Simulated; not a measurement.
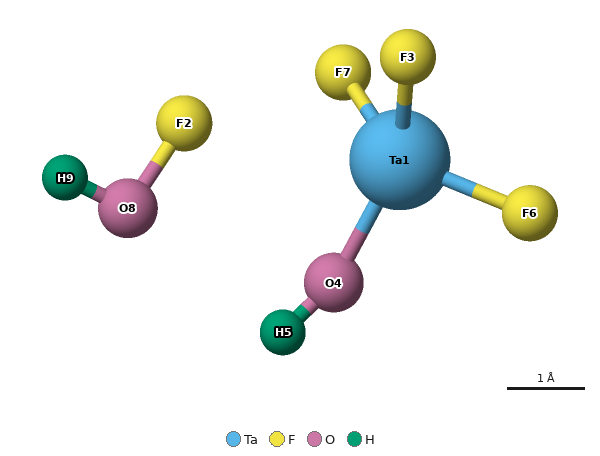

*The structure as given in the input (ball-and-stick view, seen at a tilt; atoms are numbered from 1 in the order of the input). Sticks mark near contacts.*

## Molecular dynamics, with input and output: TaH$_{2}$O$_{2}$F$_{4}$ (part 1 of 4)

- system: TaH$_{2}$O$_{2}$F$_{4}$, multiplicity 2
- method: UHF/def2-SVP

It belongs to a series of runs on one base structure; here: dynamics from the highest image of the converged band. Figures and captions count atoms from 1; the log counts them from 0 in places.

## Input
```yaml
crystal:
  periodic: [false, false, false]
  atoms:
    - { symbol: Ta, position_ang: [-0.507745, 0.207805, 0.019074] }
    - { symbol: F, position_ang: [2.208116, -0.870382, 0.49417] }
    - { symbol: F, position_ang: [-0.058619, 0.860066, 1.73911] }
    - { symbol: O, position_ang: [0.185122, -0.064359, -1.705792] }
    - { symbol: H, position_ang: [0.885319, -0.119409, -2.333299] }
    - { symbol: F, position_ang: [-1.642611, 1.668685, -0.36265] }
    - { symbol: F, position_ang: [-0.705266, -1.586752, 0.586202] }
    - { symbol: O, position_ang: [3.113837, -0.674015, -0.5093] }
    - { symbol: H, position_ang: [3.894646, -1.046836, -0.112115] }
magnetization:
  spin_polarized: true
  initial_magnetization: 1
basis:
  gaussian: { orbitals: def2-SVP }
hamiltonian:
  xc: hf
md:
  timestep: 0.5
  n_steps: 200
  ensemble: nve
  temperature: 300.0
  initial_velocities: maxwell_boltzmann
  seed: 6429
```

Hardware: 4 threads of Arm Neoverse V1, 24 GiB of memory available, shared host.

Run as:
```bash
dft run input.yaml --threads 4 --pin off --max-ram 5120MiB --backend cpu --events-out ev --progress --plain --runs-dir out
```

## What the program printed
```
Engine: dft, aarch64-unknown-linux-gnu
Functional definition: HF
  exchange = exact_x
  correlation = 0
1296 factors; integrals over basis functions are off by at most 2.7e-4 eV
mean field evaluation 1: about -16444.4599 eV, gradient 4.6e1 eV
mean field evaluation 2: about -16444.4660 eV, gradient 4.6e1 eV
mean field evaluation 4: about -16454.0592 eV, gradient 3.9e0 eV
mean field evaluation 8: about -16454.4339 eV, gradient 1.4e-1 eV
mean field evaluation 16: about -16453.3319 eV, gradient 5.4e0 eV
mean field evaluation 32: about -16452.2556 eV, gradient 2.7e0 eV
mean field -16454.43218031 eV, -604.6892294115 hartree, gradient 2.0e-5 eV, S^2 0.752912; 0 other end points of the search recorded, 0 dependent functions left out
the calculation of the forces begins
reference -16454.43218031 eV, -604.6892294115 hartree; 34, 33 occupied and 92, 93 virtual orbitals, 1296 factors
md step     0: t =     0.00 fs  T =   300.0 K  F+E_penalty+E_count = -16454.43218031 eV  E_kin = 0.271446 eV  conserved = -16454.16073431 eV  (93 SCF iters)
these checks for a lower state are left out or cut short: starts, cluster_reference, orbital_swaps, neighbouring_geometries, increment
1296 factors; integrals over basis functions are off by at most 2.8e-4 eV
mean field -16454.43039652 eV, -604.6891638586 hartree, gradient 3.7e-5 eV, S^2 0.752911; 0 other end points of the search recorded, 0 dependent functions left out
the calculation of the forces begins
reference -16454.43039652 eV, -604.6891638586 hartree; 34, 33 occupied and 92, 93 virtual orbitals, 1296 factors
md step     1: t =     0.50 fs  T =   298.1 K  F+E_penalty+E_count = -16454.43039652 eV  E_kin = 0.269696 eV  conserved = -16454.16070007 eV  (42 SCF iters)
[... from here on the SCF iterations and repeated set-up lines of each step are left out, up to the last step ...]
md step     2: t =     1.00 fs  T =   293.1 K  F+E_penalty+E_count = -16454.42575633 eV  E_kin = 0.265182 eV  conserved = -16454.16057415 eV  (41 SCF iters)
md step     3: t =     1.50 fs  T =   287.2 K  F+E_penalty+E_count = -16454.42028144 eV  E_kin = 0.259849 eV  conserved = -16454.16043274 eV  (42 SCF iters)
md step     4: t =     2.00 fs  T =   282.8 K  F+E_penalty+E_count = -16454.41621664 eV  E_kin = 0.255861 eV  conserved = -16454.16035562 eV  (41 SCF iters)
md step     5: t =     2.50 fs  T =   281.2 K  F+E_penalty+E_count = -16454.41478792 eV  E_kin = 0.254405 eV  conserved = -16454.16038321 eV  (41 SCF iters)
md step     6: t =     3.00 fs  T =   281.9 K  F+E_penalty+E_count = -16454.41556789 eV  E_kin = 0.255070 eV  conserved = -16454.16049774 eV  (42 SCF iters)
md step     7: t =     3.50 fs  T =   283.1 K  F+E_penalty+E_count = -16454.41674828 eV  E_kin = 0.256114 eV  conserved = -16454.16063456 eV  (42 SCF iters)
md step     8: t =     4.00 fs  T =   282.3 K  F+E_penalty+E_count = -16454.41615009 eV  E_kin = 0.255435 eV  conserved = -16454.16071519 eV  (40 SCF iters)
md step     9: t =     4.50 fs  T =   278.2 K  F+E_penalty+E_count = -16454.41245057 eV  E_kin = 0.251762 eV  conserved = -16454.16068825 eV  (40 SCF iters)
md step    10: t =     5.00 fs  T =   271.2 K  F+E_penalty+E_count = -16454.40598133 eV  E_kin = 0.245420 eV  conserved = -16454.16056170 eV  (40 SCF iters)
md step    11: t =     5.50 fs  T =   263.2 K  F+E_penalty+E_count = -16454.39860060 eV  E_kin = 0.238193 eV  conserved = -16454.16040791 eV  (40 SCF iters)
md step    12: t =     6.00 fs  T =   256.7 K  F+E_penalty+E_count = -16454.39259542 eV  E_kin = 0.232272 eV  conserved = -16454.16032321 eV  (41 SCF iters)
md step    13: t =     6.50 fs  T =   252.9 K  F+E_penalty+E_count = -16454.38922800 eV  E_kin = 0.228865 eV  conserved = -16454.16036255 eV  (40 SCF iters)
md step    14: t =     7.00 fs  T =   251.3 K  F+E_penalty+E_count = -16454.38791238 eV  E_kin = 0.227415 eV  conserved = -16454.16049741 eV  (40 SCF iters)
md step    15: t =     7.50 fs  T =   249.8 K  F+E_penalty+E_count = -16454.38663855 eV  E_kin = 0.226002 eV  conserved = -16454.16063692 eV  (40 SCF iters)
md step    16: t =     8.00 fs  T =   246.1 K  F+E_penalty+E_count = -16454.38333378 eV  E_kin = 0.222641 eV  conserved = -16454.16069322 eV  (40 SCF iters)
md step    17: t =     8.50 fs  T =   239.3 K  F+E_penalty+E_count = -16454.37719381 eV  E_kin = 0.216558 eV  conserved = -16454.16063598 eV  (40 SCF iters)
md step    18: t =     9.00 fs  T =   230.6 K  F+E_penalty+E_count = -16454.36915205 eV  E_kin = 0.208649 eV  conserved = -16454.16050286 eV  (40 SCF iters)
md step    19: t =     9.50 fs  T =   222.1 K  F+E_penalty+E_count = -16454.36130440 eV  E_kin = 0.200933 eV  conserved = -16454.16037149 eV  (42 SCF iters)
md step    20: t =    10.00 fs  T =   215.9 K  F+E_penalty+E_count = -16454.35570774 eV  E_kin = 0.195392 eV  conserved = -16454.16031548 eV  (42 SCF iters)
md step    21: t =    10.50 fs  T =   213.2 K  F+E_penalty+E_count = -16454.35323577 eV  E_kin = 0.192870 eV  conserved = -16454.16036616 eV  (40 SCF iters)
md step    22: t =    11.00 fs  T =   212.9 K  F+E_penalty+E_count = -16454.35309434 eV  E_kin = 0.192598 eV  conserved = -16454.16049624 eV  (43 SCF iters)
md step    23: t =    11.50 fs  T =   212.9 K  F+E_penalty+E_count = -16454.35325077 eV  E_kin = 0.192618 eV  conserved = -16454.16063321 eV  (41 SCF iters)
md step    24: t =    12.00 fs  T =   210.9 K  F+E_penalty+E_count = -16454.35156576 eV  E_kin = 0.190869 eV  conserved = -16454.16069677 eV  (41 SCF iters)
md step    25: t =    12.50 fs  T =   206.0 K  F+E_penalty+E_count = -16454.34703797 eV  E_kin = 0.186394 eV  conserved = -16454.16064434 eV  (41 SCF iters)
md step    26: t =    13.00 fs  T =   198.9 K  F+E_penalty+E_count = -16454.34045320 eV  E_kin = 0.179952 eV  conserved = -16454.16050167 eV  (41 SCF iters)
md step    27: t =    13.50 fs  T =   191.9 K  F+E_penalty+E_count = -16454.33397809 eV  E_kin = 0.173623 eV  conserved = -16454.16035504 eV  (43 SCF iters)
md step    28: t =    14.00 fs  T =   187.4 K  F+E_penalty+E_count = -16454.32983945 eV  E_kin = 0.169541 eV  conserved = -16454.16029831 eV  (40 SCF iters)
md step    29: t =    14.50 fs  T =   186.3 K  F+E_penalty+E_count = -16454.32890181 eV  E_kin = 0.168535 eV  conserved = -16454.16036664 eV  (40 SCF iters)
md step    30: t =    15.00 fs  T =   187.5 K  F+E_penalty+E_count = -16454.33013243 eV  E_kin = 0.169621 eV  conserved = -16454.16051148 eV  (43 SCF iters)
md step    31: t =    15.50 fs  T =   188.6 K  F+E_penalty+E_count = -16454.33132483 eV  E_kin = 0.170686 eV  conserved = -16454.16063888 eV  (41 SCF iters)
md step    32: t =    16.00 fs  T =   187.7 K  F+E_penalty+E_count = -16454.33052218 eV  E_kin = 0.169848 eV  conserved = -16454.16067439 eV  (43 SCF iters)
md step    33: t =    16.50 fs  T =   184.1 K  F+E_penalty+E_count = -16454.32716752 eV  E_kin = 0.166564 eV  conserved = -16454.16060390 eV  (43 SCF iters)
md step    34: t =    17.00 fs  T =   178.9 K  F+E_penalty+E_count = -16454.32233990 eV  E_kin = 0.161867 eV  conserved = -16454.16047265 eV  (43 SCF iters)
md step    35: t =    17.50 fs  T =   174.3 K  F+E_penalty+E_count = -16454.31806460 eV  E_kin = 0.157709 eV  conserved = -16454.16035578 eV  (41 SCF iters)
md step    36: t =    18.00 fs  T =   172.2 K  F+E_penalty+E_count = -16454.31614635 eV  E_kin = 0.155827 eV  conserved = -16454.16031938 eV  (42 SCF iters)
md step    37: t =    18.50 fs  T =   173.2 K  F+E_penalty+E_count = -16454.31714306 eV  E_kin = 0.156756 eV  conserved = -16454.16038657 eV  (42 SCF iters)
md step    38: t =    19.00 fs  T =   176.3 K  F+E_penalty+E_count = -16454.32001199 eV  E_kin = 0.159489 eV  conserved = -16454.16052340 eV  (41 SCF iters)
md step    39: t =    19.50 fs  T =   179.0 K  F+E_penalty+E_count = -16454.32264460 eV  E_kin = 0.161991 eV  conserved = -16454.16065365 eV  (44 SCF iters)
md step    40: t =    20.00 fs  T =   179.4 K  F+E_penalty+E_count = -16454.32304860 eV  E_kin = 0.162349 eV  conserved = -16454.16069954 eV  (44 SCF iters)
md step    41: t =    20.50 fs  T =   176.7 K  F+E_penalty+E_count = -16454.32054034 eV  E_kin = 0.159911 eV  conserved = -16454.16062916 eV  (43 SCF iters)
md step    42: t =    21.00 fs  T =   172.1 K  F+E_penalty+E_count = -16454.31621743 eV  E_kin = 0.155734 eV  conserved = -16454.16048301 eV  (44 SCF iters)
md step    43: t =    21.50 fs  T =   168.0 K  F+E_penalty+E_count = -16454.31232544 eV  E_kin = 0.151971 eV  conserved = -16454.16035422 eV  (103 SCF iters)
md step    44: t =    22.00 fs  T =   166.3 K  F+E_penalty+E_count = -16454.31083489 eV  E_kin = 0.150508 eV  conserved = -16454.16032712 eV  (40 SCF iters)
md step    45: t =    22.50 fs  T =   167.7 K  F+E_penalty+E_count = -16454.31216395 eV  E_kin = 0.151747 eV  conserved = -16454.16041671 eV  (40 SCF iters)
md step    46: t =    23.00 fs  T =   170.6 K  F+E_penalty+E_count = -16454.31494524 eV  E_kin = 0.154384 eV  conserved = -16454.16056101 eV  (43 SCF iters)
md step    47: t =    23.50 fs  T =   172.7 K  F+E_penalty+E_count = -16454.31695713 eV  E_kin = 0.156287 eV  conserved = -16454.16066987 eV  (43 SCF iters)
md step    48: t =    24.00 fs  T =   172.2 K  F+E_penalty+E_count = -16454.31650323 eV  E_kin = 0.155819 eV  conserved = -16454.16068376 eV  (43 SCF iters)
md step    49: t =    24.50 fs  T =   168.8 K  F+E_penalty+E_count = -16454.31334476 eV  E_kin = 0.152743 eV  conserved = -16454.16060172 eV  (43 SCF iters)
md step    50: t =    25.00 fs  T =   163.9 K  F+E_penalty+E_count = -16454.30873751 eV  E_kin = 0.148265 eV  conserved = -16454.16047226 eV  (42 SCF iters)
md step    51: t =    25.50 fs  T =   159.5 K  F+E_penalty+E_count = -16454.30468411 eV  E_kin = 0.144319 eV  conserved = -16454.16036548 eV  (40 SCF iters)
md step    52: t =    26.00 fs  T =   157.5 K  F+E_penalty+E_count = -16454.30283746 eV  E_kin = 0.142498 eV  conserved = -16454.16033963 eV  (41 SCF iters)
md step    53: t =    26.50 fs  T =   158.2 K  F+E_penalty+E_count = -16454.30359226 eV  E_kin = 0.143181 eV  conserved = -16454.16041158 eV  (42 SCF iters)
md step    54: t =    27.00 fs  T =   160.6 K  F+E_penalty+E_count = -16454.30583005 eV  E_kin = 0.145286 eV  conserved = -16454.16054396 eV  (43 SCF iters)
md step    55: t =    27.50 fs  T =   162.3 K  F+E_penalty+E_count = -16454.30750890 eV  E_kin = 0.146849 eV  conserved = -16454.16066016 eV  (44 SCF iters)
md step    56: t =    28.00 fs  T =   161.5 K  F+E_penalty+E_count = -16454.30684609 eV  E_kin = 0.146159 eV  conserved = -16454.16068694 eV  (44 SCF iters)
md step    57: t =    28.50 fs  T =   157.9 K  F+E_penalty+E_count = -16454.30343326 eV  E_kin = 0.142831 eV  conserved = -16454.16060272 eV  (42 SCF iters)
md step    58: t =    29.00 fs  T =   152.6 K  F+E_penalty+E_count = -16454.29855228 eV  E_kin = 0.138094 eV  conserved = -16454.16045862 eV  (41 SCF iters)
md step    59: t =    29.50 fs  T =   148.1 K  F+E_penalty+E_count = -16454.29438949 eV  E_kin = 0.134040 eV  conserved = -16454.16034913 eV  (44 SCF iters)
md step    60: t =    30.00 fs  T =   146.2 K  F+E_penalty+E_count = -16454.29260783 eV  E_kin = 0.132262 eV  conserved = -16454.16034571 eV  (40 SCF iters)
md step    61: t =    30.50 fs  T =   146.8 K  F+E_penalty+E_count = -16454.29326978 eV  E_kin = 0.132824 eV  conserved = -16454.16044550 eV  (42 SCF iters)
md step    62: t =    31.00 fs  T =   148.4 K  F+E_penalty+E_count = -16454.29487091 eV  E_kin = 0.134292 eV  conserved = -16454.16057913 eV  (42 SCF iters)
md step    63: t =    31.50 fs  T =   148.9 K  F+E_penalty+E_count = -16454.29538141 eV  E_kin = 0.134717 eV  conserved = -16454.16066456 eV  (41 SCF iters)
md step    64: t =    32.00 fs  T =   146.8 K  F+E_penalty+E_count = -16454.29350073 eV  E_kin = 0.132843 eV  conserved = -16454.16065783 eV  (42 SCF iters)
md step    65: t =    32.50 fs  T =   142.3 K  F+E_penalty+E_count = -16454.28935194 eV  E_kin = 0.128784 eV  conserved = -16454.16056838 eV  (42 SCF iters)
md step    66: t =    33.00 fs  T =   136.9 K  F+E_penalty+E_count = -16454.28434812 eV  E_kin = 0.123903 eV  conserved = -16454.16044537 eV  (42 SCF iters)
md step    67: t =    33.50 fs  T =   132.7 K  F+E_penalty+E_count = -16454.28042306 eV  E_kin = 0.120071 eV  conserved = -16454.16035235 eV  (41 SCF iters)
md step    68: t =    34.00 fs  T =   131.2 K  F+E_penalty+E_count = -16454.27902952 eV  E_kin = 0.118690 eV  conserved = -16454.16033914 eV  (42 SCF iters)
md step    69: t =    34.50 fs  T =   132.6 K  F+E_penalty+E_count = -16454.28036143 eV  E_kin = 0.119945 eV  conserved = -16454.16041621 eV  (43 SCF iters)
md step    70: t =    35.00 fs  T =   135.6 K  F+E_penalty+E_count = -16454.28320317 eV  E_kin = 0.122660 eV  conserved = -16454.16054298 eV  (42 SCF iters)
md step    71: t =    35.50 fs  T =   138.1 K  F+E_penalty+E_count = -16454.28557053 eV  E_kin = 0.124926 eV  conserved = -16454.16064407 eV  (40 SCF iters)
md step    72: t =    36.00 fs  T =   138.4 K  F+E_penalty+E_count = -16454.28587488 eV  E_kin = 0.125222 eV  conserved = -16454.16065298 eV  (41 SCF iters)
md step    73: t =    36.50 fs  T =   136.4 K  F+E_penalty+E_count = -16454.28393473 eV  E_kin = 0.123375 eV  conserved = -16454.16055943 eV  (40 SCF iters)
md step    74: t =    37.00 fs  T =   133.4 K  F+E_penalty+E_count = -16454.28112611 eV  E_kin = 0.120702 eV  conserved = -16454.16042366 eV  (42 SCF iters)
md step    75: t =    37.50 fs  T =   131.7 K  F+E_penalty+E_count = -16454.27947418 eV  E_kin = 0.119136 eV  conserved = -16454.16033771 eV  (41 SCF iters)
md step    76: t =    38.00 fs  T =   132.5 K  F+E_penalty+E_count = -16454.28027498 eV  E_kin = 0.119917 eV  conserved = -16454.16035795 eV  (41 SCF iters)
md step    77: t =    38.50 fs  T =   135.7 K  F+E_penalty+E_count = -16454.28324598 eV  E_kin = 0.122780 eV  conserved = -16454.16046577 eV  (42 SCF iters)
md step    78: t =    39.00 fs  T =   139.5 K  F+E_penalty+E_count = -16454.28678990 eV  E_kin = 0.126201 eV  conserved = -16454.16058868 eV  (40 SCF iters)
md step    79: t =    39.50 fs  T =   141.9 K  F+E_penalty+E_count = -16454.28907569 eV  E_kin = 0.128420 eV  conserved = -16454.16065579 eV  (40 SCF iters)
md step    80: t =    40.00 fs  T =   142.0 K  F+E_penalty+E_count = -16454.28912090 eV  E_kin = 0.128483 eV  conserved = -16454.16063800 eV  (40 SCF iters)
md step    81: t =    40.50 fs  T =   140.0 K  F+E_penalty+E_count = -16454.28725306 eV  E_kin = 0.126700 eV  conserved = -16454.16055307 eV  (40 SCF iters)
md step    82: t =    41.00 fs  T =   137.5 K  F+E_penalty+E_count = -16454.28484074 eV  E_kin = 0.124392 eV  conserved = -16454.16044863 eV  (40 SCF iters)
md step    83: t =    41.50 fs  T =   136.1 K  F+E_penalty+E_count = -16454.28354197 eV  E_kin = 0.123162 eV  conserved = -16454.16037993 eV  (41 SCF iters)
md step    84: t =    42.00 fs  T =   137.1 K  F+E_penalty+E_count = -16454.28442953 eV  E_kin = 0.124043 eV  conserved = -16454.16038693 eV  (41 SCF iters)
md step    85: t =    42.50 fs  T =   140.2 K  F+E_penalty+E_count = -16454.28736975 eV  E_kin = 0.126897 eV  conserved = -16454.16047291 eV  (41 SCF iters)
md step    86: t =    43.00 fs  T =   144.1 K  F+E_penalty+E_count = -16454.29101962 eV  E_kin = 0.130396 eV  conserved = -16454.16062326 eV  (40 SCF iters)
md step    87: t =    43.50 fs  T =   146.6 K  F+E_penalty+E_count = -16454.29339724 eV  E_kin = 0.132689 eV  conserved = -16454.16070847 eV  (41 SCF iters)
md step    88: t =    44.00 fs  T =   146.4 K  F+E_penalty+E_count = -16454.29316842 eV  E_kin = 0.132469 eV  conserved = -16454.16069974 eV  (39 SCF iters)
md step    89: t =    44.50 fs  T =   143.5 K  F+E_penalty+E_count = -16454.29040421 eV  E_kin = 0.129806 eV  conserved = -16454.16059851 eV  (40 SCF iters)
md step    90: t =    45.00 fs  T =   139.4 K  F+E_penalty+E_count = -16454.28658516 eV  E_kin = 0.126114 eV  conserved = -16454.16047138 eV  (40 SCF iters)
md step    91: t =    45.50 fs  T =   136.2 K  F+E_penalty+E_count = -16454.28360302 eV  E_kin = 0.123199 eV  conserved = -16454.16040417 eV  (40 SCF iters)
md step    92: t =    46.00 fs  T =   134.9 K  F+E_penalty+E_count = -16454.28247851 eV  E_kin = 0.122041 eV  conserved = -16454.16043726 eV  (41 SCF iters)
md step    93: t =    46.50 fs  T =   135.1 K  F+E_penalty+E_count = -16454.28274613 eV  E_kin = 0.122207 eV  conserved = -16454.16053944 eV  (93 SCF iters)
md step    94: t =    47.00 fs  T =   135.1 K  F+E_penalty+E_count = -16454.28290053 eV  E_kin = 0.122261 eV  conserved = -16454.16063975 eV  (40 SCF iters)
md step    95: t =    47.50 fs  T =   133.5 K  F+E_penalty+E_count = -16454.28145468 eV  E_kin = 0.120774 eV  conserved = -16454.16068040 eV  (41 SCF iters)
md step    96: t =    48.00 fs  T =   129.5 K  F+E_penalty+E_count = -16454.27782632 eV  E_kin = 0.117180 eV  conserved = -16454.16064625 eV  (41 SCF iters)
md step    97: t =    48.50 fs  T =   123.8 K  F+E_penalty+E_count = -16454.27258762 eV  E_kin = 0.112027 eV  conserved = -16454.16056112 eV  (41 SCF iters)
md step    98: t =    49.00 fs  T =   117.8 K  F+E_penalty+E_count = -16454.26710210 eV  E_kin = 0.106633 eV  conserved = -16454.16046925 eV  (38 SCF iters)
md step    99: t =    49.50 fs  T =   113.2 K  F+E_penalty+E_count = -16454.26282419 eV  E_kin = 0.102407 eV  conserved = -16454.16041684 eV  (41 SCF iters)
md step   100: t =    50.00 fs  T =   110.7 K  F+E_penalty+E_count = -16454.26056726 eV  E_kin = 0.100133 eV  conserved = -16454.16043424 eV  (40 SCF iters)
md step   101: t =    50.50 fs  T =   110.0 K  F+E_penalty+E_count = -16454.26003694 eV  E_kin = 0.099519 eV  conserved = -16454.16051838 eV  (41 SCF iters)
md step   102: t =    51.00 fs  T =   109.7 K  F+E_penalty+E_count = -16454.25990142 eV  E_kin = 0.099276 eV  conserved = -16454.16062520 eV  (41 SCF iters)
md step   103: t =    51.50 fs  T =   108.1 K  F+E_penalty+E_count = -16454.25848987 eV  E_kin = 0.097802 eV  conserved = -16454.16068775 eV  (41 SCF iters)
md step   104: t =    52.00 fs  T =   104.1 K  F+E_penalty+E_count = -16454.25482023 eV  E_kin = 0.094161 eV  conserved = -16454.16065910 eV  (41 SCF iters)
```

Run time: the run behind this (9 atoms in its input) needed 7.5 min of wall time on 4 threads of Arm Neoverse V1. The machine was shared, so the time is rough. The program was a development build.
